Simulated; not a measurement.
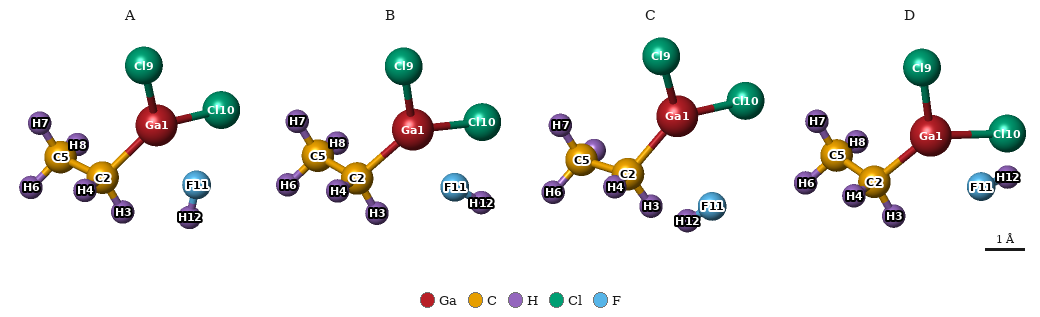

4 geometries from one relaxation of C2H6Cl2FGa, in shuffled order. A ball-and-stick model, seen at a tilt.

The run was meant to prepare an end point of a later path (reaction) calculation, from a guessed geometry; whether the relaxed structure still is that end point isn't judged here.

Theory: RKS PBE/def2-SVP. Set-up: no spin polarisation; force threshold 0.03 eV/Å; at most 50 steps.

**Put them in the order of the run, from the start to the converged end.**

C, A, B, D. They are steps 0, 6, 17, 26, at +44.2 kJ/mol, +28.5 kJ/mol, +18.9 kJ/mol relative to the last. After 24 accepted moves (26 points after the start) the energy has fallen by 44.2 kJ/mol. The largest force component goes from 0.44 to 0.013 eV/Å. The line search rejected the trial steps at points 9, 15 of the run, counted from 0. The atom that moves furthest after the best rigid fit is H12 (1.91 Å). By element the largest moves are H 1.91 Å, Cl 0.91 Å, Ga 0.59 Å, F 0.56 Å, C 0.40 Å. Among the contacts that change: Cl10–H12 4.023 → 2.028 Å, Ga1–F11 2.891 → 2.212 Å, Ga1–H12 2.841 → 2.309 Å, Ga1–Cl10 2.166 → 2.262 Å. Among the angles between lasting bonds that change: C2–Ga1–Cl9 122.1° → 126.4°, C2–Ga1–Cl10 123.6° → 119.5°, Cl9–Ga1–Cl10 113.9° → 111.1°.

The PBE/def2-SVP relaxation behind this (12 atoms in its input) needed 27 s of wall time on 4 threads of Intel Xeon 6975P-C (Granite Rapids), with a peak memory of 0.24 GiB. The command was `dft run input.yaml --threads 4 --pin off --max-ram 5120MiB --backend cpu --events-out ev --progress --plain --runs-dir out`. The host was shared, so the time is rough. The program was a development build.
